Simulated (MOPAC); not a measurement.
**Geometry relaxation, with input and output: SiNH4O2 (part 1 of 4)**

SiNH4O2, multiplicity 2, SMILES N[Si](O)O, computed with PM6-D3H4X, unrestricted, dispersion D3H4X, COSMO solvent (MOPAC 23.2.5).

The geometry comes from this level: PBE0-D4/def2-TZVP.

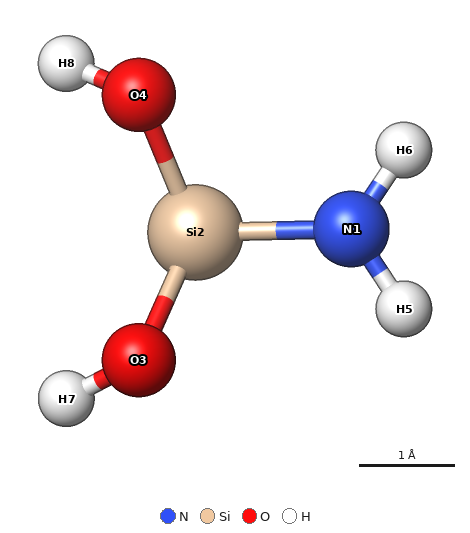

*The input geometry (ball-and-stick view, seen on its broad side; atoms are numbered from 1 in the order of the input).*

Bond lengths as drawn: H–N 1.01 Å, H–O 0.96 Å, N–Si 1.70 Å and O–Si 1.65 Å.

**Input file (run.mop)**
```
DAMP=1.0 GNORM=0.05 CYCLES=200 EPS=10 RSOLV=2.0 UHF SCFCRT=1D-7 LBFGS ++
ITRY=60 NSPA=32 PULAY PL PM6-D3H4X AUX(PRECISION=6) T=10M THREADS=1
H4NO2Si, PM6-D3H4X

N
Si 1 r2
O 2 r3 1 a3
O 2 r4 3 a4 1 d4
H 1 r5 2 a5 3 d5
H 1 r6 5 a6 2 d6
H 3 r7 2 a7 4 d7
H 4 r8 2 a8 3 d8

r2 1.700022
r3 1.650956
a3 104.300020
r4 1.651012
a4 116.110810
d4 -114.112700
r5 1.006002
a5 120.917570
d5 42.595200
r6 1.005943
a6 112.917210
d6 -154.612330
r7 0.958271
a7 115.737130
d7 91.988080
r8 0.958253
a8 115.738610
d8 -91.804630

PM6-D3H4X THERMO DAMP=1.0 UHF PULAY NSPA=32 ITRY=60 ++
RSOLV=2.0 FORCE SCFCRT=1D-7 EPS=10 OLDGEO AUX(PRECISION=6) T=10M THREADS=1
vibrations at the optimised geometry
```

Run as:
```bash
mopac run.mop
```

**Output**
```
MOPAC v23.2.5
PM6-D3H4X CALCULATION RESULTS

 *  PM6-D3H4   - CORRECT DISPERSION AND HYDROGEN BOND TERMS USING THE D3H4 METHOD
 *  UHF        - UNRESTRICTED HARTREE-FOCK CALCULATION
 *  EPS=10     - USE COSMO IMPLICIT SOLVATION MODEL
 *  RSOLV=  2.000
 *  NSPA=   32
 *  PULAY      - PULAY'S METHOD TO BE USED IN SCF
 *  LBFGS      - USE THE LBFGS GEOMETRY OPTIMIZER
 *  THREADS=1  - MULTI-THREADING NOT USED
 *  CYCLES=    - DO A MAXIMUM OF 200 STEPS
 *  GNORM      - EXIT WHEN GRADIENT NORM DROPS BELOW 0.050
 *  SCFCRT     - DEFAULT SCF CRITERION REPLACED BY   0.100E-06
 *  ITRY=      - DO A MAXIMUM OF    60 ITERATIONS FOR SCF
 *  DAMP=      - DAMP SCF OSCILLATIONS USING DAMP=  1.00
 *  AUX        - OUTPUT AUXILIARY INFORMATION
 *  PL         - MONITOR CONVERGENCE IN DENSITY MATRIX
DAMP=1.0 GNORM=0.05 CYCLES=200 EPS=10 RSOLV=2.0 UHF SCFCRT=1D-7 LBFGS ITRY=60 NSPA=32 PULAY PL PM6-D3H4X AUX(PRECISION=6) T=10M THREADS=1 SYMMETRY
 H4NO2Si, PM6-D3H4X

  ATOM    CHEMICAL      BOND LENGTH      BOND ANGLE     TWIST ANGLE
 NUMBER    SYMBOL       (ANGSTROMS)      (DEGREES)       (DEGREES)
   (I)                     NA:I           NB:NA:I       NC:NB:NA:I       NA    NB    NC
     1       N          0.00000000       0.0000000       0.0000000        0     0     0
     2      Si          1.70002200  *    0.0000000       0.0000000        1     0     0
     3       O          1.65095600  *  104.3000200  *    0.0000000        2     1     0
     4       O          1.65101200  *  116.1108100  * -114.1127000  *     2     3     1
     5       H          1.00600200  *  120.9175700  *   42.5952000  *     1     2     3
     6       H          1.00594300  *  112.9172100  * -154.6123300  *     1     5     2
     7       H          0.95827100  *  115.7371300  *   91.9880800  *     3     2     4
     8       H          0.95825300  *  115.7386100  *  -91.8046300  *     4     2     3

          CARTESIAN COORDINATES

    NO.       ATOM           X           Y           Z

     1         N          0.0000      0.0000      0.0000
     2        Si          1.7000      0.0000      0.0000
     3         O          2.1078      1.5998      0.0000
     4         O          2.1074     -0.8537      1.3532
     5         H         -0.5169      0.6353     -0.5841
     6         H         -0.5169     -0.8329      0.2261
     7         H          2.9617      1.8116     -0.3798
     8         H          2.9624     -1.2858      1.3308

           Empirical Formula: H4 N O2 Si  =     8 atoms

      MOLECULAR POINT GROUP   :   Cs

          UHF CALCULATION, NO. OF ALPHA ELECTRONS =   13
                           NO. OF BETA  ELECTRONS =   12

          Geometry optimization using L-BFGS
  SCF CRITERION =    0.1000E-06
 ITERATION   1 PLS= 0.100E+01 0.000E+00 ENERGY     3505.359103 DELTAE 3405.3591032
 ITERATION   2 PLS= 0.427E+00 0.341E+00 ENERGY       11.429780 DELTAE-3493.9293233
 ITERATION   3 PLS= 0.553E-01 0.563E-01 ENERGY      -75.400332 DELTAE  -86.8301122
 ITERATION   4 PLS= 0.266E-01 0.241E-01 ENERGY     -107.913582 DELTAE  -32.5132500
 ITERATION   5 PLS= 0.308E-02 0.351E-02 ENERGY     -104.864057 DELTAE    3.0495256
 ITERATION   6 PLS= 0.113E-02 0.115E-02 ENERGY     -108.653081 DELTAE   -3.7890239
 ITERATION   7 PLS= 0.284E-03 0.257E-03 ENERGY     -109.765023 DELTAE   -1.1119420
 ITERATION   8 PLS= 0.215E-04 0.730E-04 ENERGY     -109.873993 DELTAE   -0.1089709
 ITERATION   9 PLS= 0.400E-04 0.386E-04 ENERGY     -109.919778 DELTAE   -0.0457848
 ITERATION  10 PLS= 0.310E-05 0.134E-05 ENERGY     -109.923072 DELTAE   -0.0032939
[... 362 lines of further cycles ...]
 ITERATION   4 PLS= 0.307E-09 0.146E-07 ENERGY     -155.569259 DELTAE   -0.0000087
 ITERATION   5 PLS= 0.131E-09 0.618E-09 ENERGY     -155.569260 DELTAE   -0.0000006
 CYCLE:    45 TIME:   0.008 TIME LEFT:  9.99M  GRAD.:     0.036 HEAT: -155.5693
 ITERATION   1 PLS= 0.725E-11 0.361E-10 ENERGY     -155.505827 DELTAE -255.5058265
 ITERATION   2 PLS= 0.277E-03 0.280E-03 ENERGY     -155.566249 DELTAE   -0.0604226
 ITERATION   3 PLS= 0.888E-05 0.964E-05 ENERGY     -155.579200 DELTAE   -0.0129511
 ITERATION   4 PLS= 0.185E-05 0.223E-05 ENERGY     -155.583156 DELTAE   -0.0039555
 ITERATION   5 PLS= 0.819E-08 0.501E-07 ENERGY     -155.583257 DELTAE   -0.0001016
 ITERATION   6 PLS= 0.195E-08 0.606E-08 ENERGY     -155.583273 DELTAE   -0.0000161
 ITERATION   7 PLS= 0.169E-09 0.162E-09 ENERGY     -155.583274 DELTAE   -0.0000004

          CURRENT BEST VALUE OF HEAT OF FORMATION =   -155.583274

 DAMP=1.0 GNORM=0.05 CYCLES=200 EPS=10 RSOLV=2.0 UHF SCFCRT=1D-7 LBFGS ITRY=60 NSPA=32 PULAY PL PM6-D3H4X AUX(PRECISION=6) T=10M THREADS=1 SYMMETRY
 H4NO2Si, PM6-D3H4X

  N     0.00000000 +0    0.0000000 +0    0.0000000 +0     0     0     0
 Si     1.66650941 +1    0.0000000 +0    0.0000000 +0     1     0     0
  O     1.51232024 +1  117.8877826 +1    0.0000000 +0     2     1     0
  O     1.51094758 +1  124.0972869 +1  179.9681165 +1     2     3     1
  H     1.02817552 +1  123.4212894 +1    1.2720150 +1     1     2     3
  H     1.02878328 +1  113.0671565 +1 -178.2745169 +1     1     5     2
  H     0.92823378 +1  179.2356704 +1   79.0489930 +1     3     2     4
  H     0.92782138 +1  179.6562292 +1   84.8341303 +1     4     2     3

 -------------------------------------------------------------------------------
 DAMP=1.0 GNORM=0.05 CYCLES=200 EPS=10 RSOLV=2.0 UHF SCFCRT=1D-7 LBFGS ITRY=60 NSPA=32 PULAY PL PM6-D3H4X AUX(PRECISION=6) T=10M THREADS=1 SYMMETRY
 H4NO2Si, PM6-D3H4X

     HERBERTS TEST WAS SATISFIED IN BFGS
     SCF FIELD WAS ACHIEVED

                              PM6-D3H4X CALCULATION

          FINAL HEAT OF FORMATION =       -155.58327 KCAL/MOL =    -650.96042 KJ/MOL
          VAN DER WAALS AREA      =        103.52 SQUARE ANGSTROMS

          DIELECTRIC ENERGY       =         -0.56723 EV
          COSMO AREA              =        103.52 SQUARE ANGSTROMS
          COSMO VOLUME            =         87.69 CUBIC ANGSTROMS

          GRADIENT NORM           =          0.72871          =       0.25764 PER ATOM
          IONIZATION POTENTIAL    =          7.665217 EV
          ALPHA SOMO LUMO (EV)    =         -7.665  1.338
          BETA  SOMO LUMO (EV)    =        -10.494 -1.818
          NO. OF ALPHA ELECTRONS  =         13
          NO. OF BETA  ELECTRONS  =         12
          MOLECULAR WEIGHT        =         78.1226         POINT GROUP:  Cs

          MOLECULAR DIMENSIONS (Angstroms)

            Atom       Atom       Distance
            H     7    H     6     4.52689
            H     8    H     5     4.49600
            N     1    O     4     0.01380

          SCF CALCULATIONS        =         47

          WALL-CLOCK TIME         =      0.594 SECONDS
          COMPUTATION TIME        =      0.247 SECONDS

  ATOM    CHEMICAL      BOND LENGTH      BOND ANGLE     TWIST ANGLE
 NUMBER    SYMBOL       (ANGSTROMS)      (DEGREES)       (DEGREES)
   (I)                     NA:I           NB:NA:I       NC:NB:NA:I       NA    NB    NC
     1       N          0.00000000       0.0000000       0.0000000        0     0     0
     2      Si          1.66650941  *    0.0000000       0.0000000        1     0     0
     3       O          1.51232024  *  117.8877826  *    0.0000000        2     1     0
     4       O          1.51094758  *  124.0972869  *  179.9681165  *     2     3     1
     5       H          1.02817552  *  123.4212894  *    1.2720150  *     1     2     3
     6       H          1.02878328  *  113.0671565  * -178.2745169  *     1     5     2
     7       H          0.92823378  *  179.2356704  *   79.0489930  *     3     2     4
     8       H          0.92782138  *  179.6562292  *   84.8341303  *     4     2     3

                             CARTESIAN COORDINATES

   1    N        0.000000000     0.000000000     0.000000000
   2   Si        1.666509408     0.000000000     0.000000000
   3    O        2.373884127     1.336687520     0.000000000
   4    O        2.376203781    -1.333902549    -0.000696256
   5    H       -0.566309729     0.857948301    -0.019050311
   6    H       -0.567638312    -0.857958241    -0.009457224
   7    H        2.810091929     2.155951145    -0.012158160
   8    H        2.812440278    -2.152757885     0.004420269

           Empirical Formula: H4 N O2 Si  =     8 atoms

      MOLECULAR POINT GROUP   :   Cs

          ALPHA EIGENVALUES
 -31.21356 -30.50360 -30.07998 -21.45958 -19.43251 -16.93616 -15.23635 -14.80239
 -14.72571 -14.45534 -13.46514 -10.57158  -7.66522   1.33777   1.71368   1.74839
   1.87823   2.24921   2.82346   3.87872   4.34559   6.25961   6.29283   6.70829
   7.11828

           BETA EIGENVALUES
 -31.19681 -30.49529 -29.96904 -21.39702 -19.23301 -16.83949 -15.13458 -14.62064
 -14.47664 -14.40636 -13.39414 -10.49354  -1.81837   1.61374   1.80589   1.95428
   2.49408   2.52305   2.85206   4.18356   4.67201   6.48804   6.56609   6.70692
   7.23128

              NET ATOMIC CHARGES AND DIPOLE CONTRIBUTIONS

  ATOM NO.   TYPE          CHARGE      No. of ELECS.   s-Pop       p-Pop       d-Pop
    1          N          -0.450418        5.4504     1.46475     3.98566
    2         Si          -0.097004        4.0970     1.10883     1.17686     1.81131
    3          O          -0.375573        6.3756     1.55195     4.82362
    4          O          -0.372287        6.3723     1.55122     4.82107
    5          H           0.269440        0.7306     0.73056
    6          H           0.269721        0.7303     0.73028
    7          H           0.378261        0.6217     0.62174
    8          H           0.377860        0.6221     0.62214
 DIPOLE           X         Y         Z       TOTAL
 POINT-CHG.    -0.566    -0.017    -0.050     0.569
 HYBRID         0.081     0.004    -0.019     0.084
 SUM           -0.485    -0.014    -0.069     0.490

          ATOMIC ORBITAL ELECTRON POPULATIONS

     Atom    s        px        py        pz      x^2-y^2     xz        z^2       yz        xy
    1  N   1.46475   1.22831   1.16396   1.59340
    2 Si   1.10883   0.43258   0.37696   0.36733   0.41281   0.32699   0.48043   0.27291   0.31818
    3  O   1.55195   1.66367   1.43987   1.72008
    4  O   1.55122   1.66254   1.43955   1.71898
    5  H   0.73056
    6  H   0.73028
    7  H   0.62174
    8  H   0.62214

                    (SZ)    =    0.500000
                    (S**2)  =    0.751737

          ATOMIC ORBITAL SPIN POPULATIONS

    Atom   Total    s     px     py     pz   x^2-y^2  xz     z^2    yz     xy
         Atomic
    1  N  0.0676  0.029  0.046  0.001 -0.009
    2 Si  0.8477  0.400  0.007  0.004  0.018  0.001  0.001  0.417  0.001 -0.000
    3  O  0.0138  0.018 -0.004  0.005 -0.005
    4  O  0.0136  0.018 -0.004  0.005 -0.005
    5  H  0.0094  0.009
    6  H  0.0094  0.009
    7  H  0.0192  0.019
    8  H  0.0193  0.019

                              PM6-D3H4X CALCULATION RESULTS

 *  PM6-D3H4   - CORRECT DISPERSION AND HYDROGEN BOND TERMS USING THE D3H4 METHOD
 *  UHF        - UNRESTRICTED HARTREE-FOCK CALCULATION
 *  EPS=10     - USE COSMO IMPLICIT SOLVATION MODEL
 *  RSOLV=  2.000
 *  NSPA=   32
 *  PULAY      - PULAY'S METHOD TO BE USED IN SCF
 *  OLDGEO     - PREVIOUS GEOMETRY TO BE USED
 *  FORCE      - FORCE CALCULATION SPECIFIED
 *  THREADS=1  - MULTI-THREADING NOT USED
 *  SCFCRT     - DEFAULT SCF CRITERION REPLACED BY   0.100E-06
 *  ITRY=      - DO A MAXIMUM OF    60 ITERATIONS FOR SCF
 *  DAMP=      - DAMP SCF OSCILLATIONS USING DAMP=  1.00
 *  AUX        - OUTPUT AUXILIARY INFORMATION
 *  THERMO     - THERMODYNAMIC QUANTITIES TO BE CALCULATED
PM6-D3H4X THERMO DAMP=1.0 UHF PULAY NSPA=32 ITRY=60 RSOLV=2.0 FORCE SCFCRT=1D-7 EPS=10 OLDGEO AUX(PRECISION=6) T=10M THREADS=1
 vibrations at the optimised geometry

  ATOM    CHEMICAL      BOND LENGTH      BOND ANGLE     TWIST ANGLE
 NUMBER    SYMBOL       (ANGSTROMS)      (DEGREES)       (DEGREES)
   (I)                     NA:I           NB:NA:I       NC:NB:NA:I       NA    NB    NC
     1       N          0.00000000       0.0000000       0.0000000        0     0     0
     2      Si          1.66650941  *    0.0000000       0.0000000        1     0     0
     3       O          1.51232024  *  117.8877826  *    0.0000000        2     1     0
     4       O          1.51094758  *  124.0972869  *  179.9681165  *     2     3     1
     5       H          1.02817552  *  123.4212894  *    1.2720150  *     1     2     3
     6       H          1.02878328  *  113.0671565  * -178.2745169  *     1     5     2
     7       H          0.92823378  *  179.2356704  *   79.0489930  *     3     2     4
     8       H          0.92782138  *  179.6562292  *   84.8341303  *     4     2     3

          CARTESIAN COORDINATES

    NO.       ATOM           X           Y           Z

     1         N          0.0000      0.0000      0.0000
     2        Si          1.6665      0.0000      0.0000
     3         O          2.3739      1.3367      0.0000
     4         O          2.3762     -1.3339     -0.0007
     5         H         -0.5663      0.8579     -0.0191
     6         H         -0.5676     -0.8580     -0.0095
     7         H          2.8101      2.1560     -0.0122
     8         H          2.8124     -2.1528      0.0044

           Empirical Formula: H4 N O2 Si  =     8 atoms

      MOLECULAR POINT GROUP   :   Cs

          UHF CALCULATION, NO. OF ALPHA ELECTRONS =   13
                           NO. OF BETA  ELECTRONS =   12
  SCF CRITERION =    0.1000E-06

          HEAT OF FORMATION =    -155.583274 KCALS/MOLE

          CARTESIAN COORDINATE DERIVATIVES

   NUMBER  ATOM         X            Y            Z

     1       N     -0.500285     0.256471     0.904854
     2      Si     -1.886802    -0.243841    -0.421858
     3       O      2.586247    -0.932310     0.565612
     4       O      2.439143     0.938847    -0.191619
     5       H      0.282723    -0.175117    -0.307138
     6       H      0.011905    -0.117796    -0.338191
     7       H     -1.460708     0.820179    -0.331616
     8       H     -1.472224    -0.546434     0.119955

 DIPOLE           X         Y         Z       TOTAL
 POINT-CHG.    -0.566    -0.017    -0.050     0.569
 HYBRID         0.081     0.004    -0.019     0.084
 SUM           -0.485    -0.014    -0.069     0.490

          GRADIENT NORM =   5.04061

                              **** WARNING ****

           GRADIENT IS VERY LARGE FOR A THERMO CALCULATION
           RESULTS ARE LIKELY TO BE INACCURATE IF THERE ARE
           ANY LOW-LYING VIBRATIONS (LESS THAN ABOUT 400CM-1)
           GRADIENT NORM SHOULD BE LESS THAN ABOUT 1.0 FOR THERMO
           TO GIVE ACCURATE RESULTS

          TIME FOR SCF CALCULATION =    0.01

          TIME FOR DERIVATIVES     =    0.00

          MOLECULAR WEIGHT =   78.12

          ROTATIONAL CONSTANTS IN CM(-1)

          A =    0.24953425   B =    0.24828859   C =    0.12445596

           PRINCIPAL MOMENTS OF INERTIA IN UNITS OF 10**(-40)*GRAM-CM**2

          A =      112.1800   B =      112.7428   C =      224.9209

          ORIENTATION OF MOLECULE IN FORCE CALCULATION

    NO.       ATOM         X         Y         Z

     1          N      -1.6298   -0.0006    0.0006
     2         Si       0.0367   -0.0006    0.0006
     3          O       0.7440    1.3361    0.0006
     4          O       0.7464   -1.3345   -0.0001
     5          H      -2.1961    0.8573   -0.0184
     6          H      -2.1975   -0.8586   -0.0088
     7          H       1.1803    2.1553   -0.0115
     8          H       1.1826   -2.1534    0.0050

    FIRST DERIVATIVES WILL BE USED IN THE CALCULATION OF SECOND DERIVATIVES

          ESTIMATED TIME TO COMPLETE CALCULATION =        0.75 SECONDS

    FOR POINT-GROUP Cs   THERE ARE   2 UNIQUE SYMMETRY FUNCTIONS.
```
